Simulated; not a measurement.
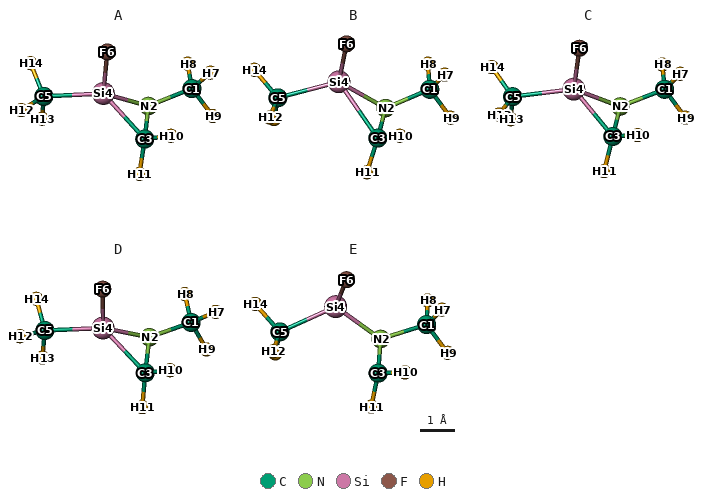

5 geometries from one relaxation of C$_{3}$H$_{8}$FNSi, in shuffled order. The picture is a ball-and-stick view, seen at a tilt.

The run was meant to prepare an end point of a later path (inversion) calculation, from a guessed geometry; whether the relaxed structure still is that end point isn't judged here.

Theory: RHF/6-31G*. Settings: no spin polarisation; force threshold 0.015 eV/Å; at most 40 steps.

Order the frames from highest to lowest energy.

E, B, C, A, D. They are steps 0, 2, 4, 6, 14, at +3.837 eV, +1.480 eV, +0.315 eV, +0.045 eV relative to the last. The atom that moves furthest after the best rigid fit is Si4 (0.92 Å). By element the largest moves are Si 0.92 Å, H 0.76 Å, F 0.53 Å, C 0.19 Å, N 0.19 Å. Some distances before and after: C3–Si4 2.420 → 1.824 Å, N2–C3 1.440 → 1.496 Å, Si4–F6 1.649 → 1.597 Å, Si4–C5 1.808 → 1.860 Å. New bonds form: C3–Si4 (2.42 → 1.82 Å). Bond angles that change, for instance: C3–N2–Si4 101.6° → 70.4°, C1–N2–Si4 128.2° → 151.7°, N2–Si4–F6 108.1° → 119.9°. The energy falls by 3.837 eV in 13 accepted moves (14 points after the start). The largest force component goes from 3.5 to 0.014 eV/Å. The line search rejected the trial step at point 7 of the run, counted from 0. The run took 58 s on 2 threads of Arm Neoverse N1, on a shared host, peak memory 0.24 GiB.
